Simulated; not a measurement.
A series of calculations on C$_{2}$H$_{7}$ClOSi$_{2}$

### Relaxation

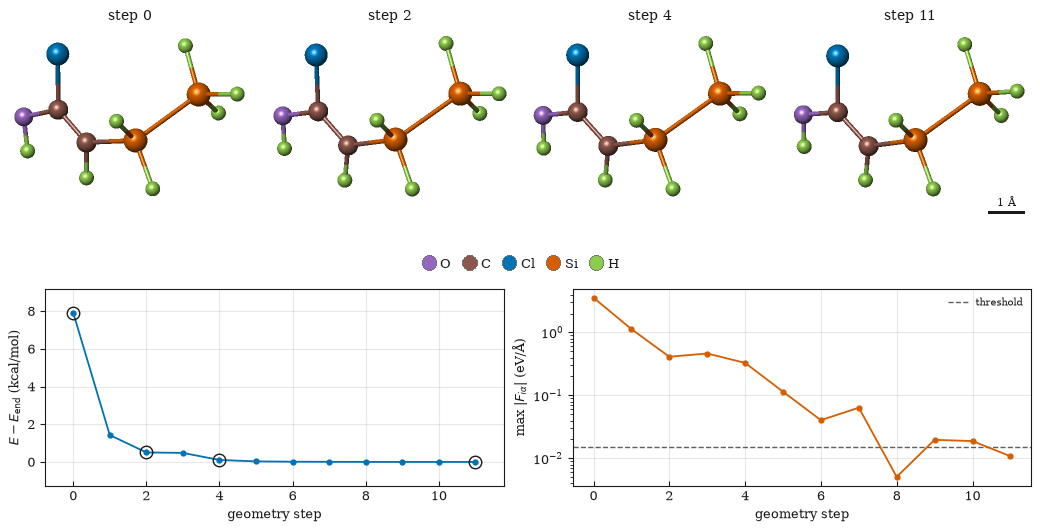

Frames of a relaxation of C2H7ClOSi2, marked on the history of the run. A ball-and-stick model, seen at a tilt.

The run was meant to prepare an end point of a later path (torsion) calculation, from a guessed geometry; whether the relaxed structure still is that end point isn't judged here.

Theory: RKS r2SCAN/6-31G*. (no spin polarisation; force threshold 0.015 eV/Å; at most 40 steps)

Describe the path.

The atom that moves furthest after the best rigid fit is an H atom (0.17 Å). Largest moves by element: H 0.17 Å, C 0.12 Å, O 0.10 Å, Cl 0.07 Å, Si 0.04 Å. Near-neighbour distances that change, for instance: C–O 1.411 → 1.350 Å, C–C 1.288 → 1.345 Å, H–Si 1.446 → 1.490 Å, H–Si 1.534 → 1.492 Å. Among the angles between lasting bonds that change: Si–C–H 108.2° → 118.3°, C–C–H 121.0° → 115.8°, O–C–C 123.3° → 128.2°. After 11 geometry steps the energy has fallen by 7.92 kcal/mol. Largest force component: 3.6 eV/Å at the start, 0.011 eV/Å at the end. The run took 81 s on 2 threads of Arm Neoverse V1, with other jobs on the host, peak memory 0.2 GiB. From step 0 to 2: an H atom moves most (0.11 Å), energy −7.42 kcal/mol. From step 2 to 4: the Cl atom moves most (0.04 Å), energy −0.40 kcal/mol. From step 4 to 11: an H atom moves most (0.10 Å), energy −0.11 kcal/mol.

| step | E − E(0), kcal/mol | largest force component, eV/Å |
| --- | --- | --- |
| 0 | 0.00 | 3.5655 |
| 1 | -6.49 | 1.1317 |
| 2 | -7.42 | 0.4120 |
| 3 | -7.44 | 0.4636 |
| 4 | -7.82 | 0.3291 |
| 5 | -7.89 | 0.1150 |
| 6 | -7.91 | 0.0405 |
| 7 | -7.92 | 0.0640 |
| 8 | -7.92 | 0.0051 |
| 9 | -7.92 | 0.0197 |
| 10 | -7.92 | 0.0189 |
| 11 | -7.92 | 0.0108 |

### Relaxation

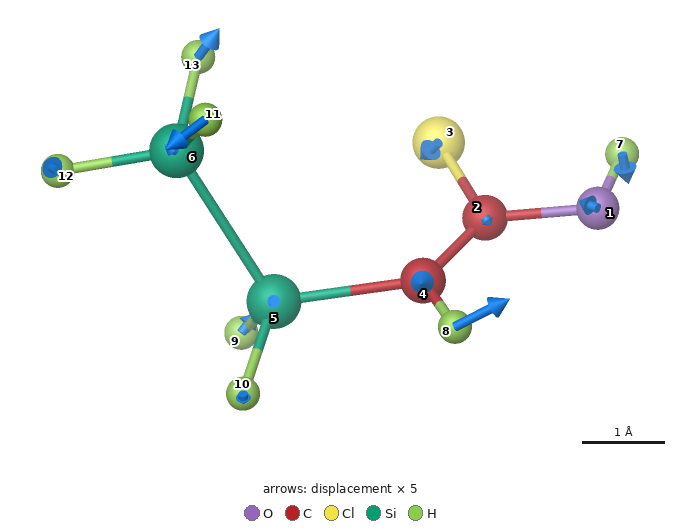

This is a relaxation of C2H7ClOSi2. The starting structure is drawn; blue arrows show the displacements, magnified 5 times. The two geometries are superimposed by the best rigid fit.

A ball-and-stick model, seen at a tilt.

The run was meant to prepare an end point of a later path (torsion) calculation, from a guessed geometry; whether the relaxed structure still is that end point isn't judged here.

Computed with RKS r2SCAN/6-31G*. (no spin polarisation; force threshold 0.015 eV/Å; at most 40 steps)

> Atoms of which element are displaced furthest, and by how much?

Hydrogen: up to 0.16 Å, against 0.09 Å for carbon.

> What did the optimiser do to the structure, and how much energy did it gain?

The atom that moves furthest after the best rigid fit is H8 (0.16 Å). Largest moves by element: H 0.16 Å, C 0.09 Å, Cl 0.09 Å, O 0.06 Å, Si 0.04 Å. Some distances before and after: O1–C2 1.411 → 1.348 Å, C2–Cl3 1.706 → 1.765 Å, C2–C4 1.288 → 1.340 Å, Si6–H13 1.446 → 1.491 Å. Bond angles that change, for instance: Si5–C4–H8 108.2° → 119.8°, C2–C4–H8 121.0° → 113.8°, C2–O1–H7 104.1° → 109.8°. After 8 accepted moves (9 points after the start) the energy has fallen by 0.333 eV. The largest force component goes from 3.8 to 0.013 eV/Å. The line search rejected the trial step at point 8 of the run, counted from 0. The run took 68 s on 2 threads of Arm Neoverse V1 (shared host), peak memory 0.2 GiB.

### Path

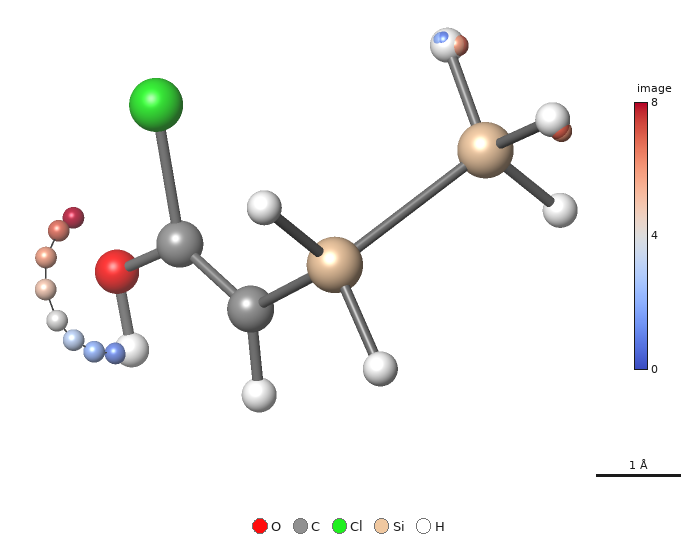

A nudged-elastic-band calculation for C2H7ClOSi2. Images are numbered from 0 (start) to 8 (end). The start is drawn whole; smaller spheres mark the moving atoms (H) in the later images, joined by lines and coloured by the number of the image. Style: ball-and-stick. Shown from a free direction.

Computed with RKS r2SCAN/6-31G*. Set-up: 7 movable images; climbing image; force threshold 0.05 eV/Å; iteration limit 36; starting path through a guess of the saddle point.

> Describe the path and its energy.

The motion is a rotation about the C–O bond by about 180°. No bond forms or breaks between the ends. Bond angles that change up to the highest image, for instance: O–C–Cl 109.2° → 112.4°, O–C–C 128.2° → 126.2°. The energy climbs by 0.161 eV to image 4 and then falls by 0.194 eV, so the end point sits at −0.033 eV. The band is converged.

Cost: 6.7 min on 2 threads of Arm Neoverse V1, on a shared host, peak memory 0.21 GiB.
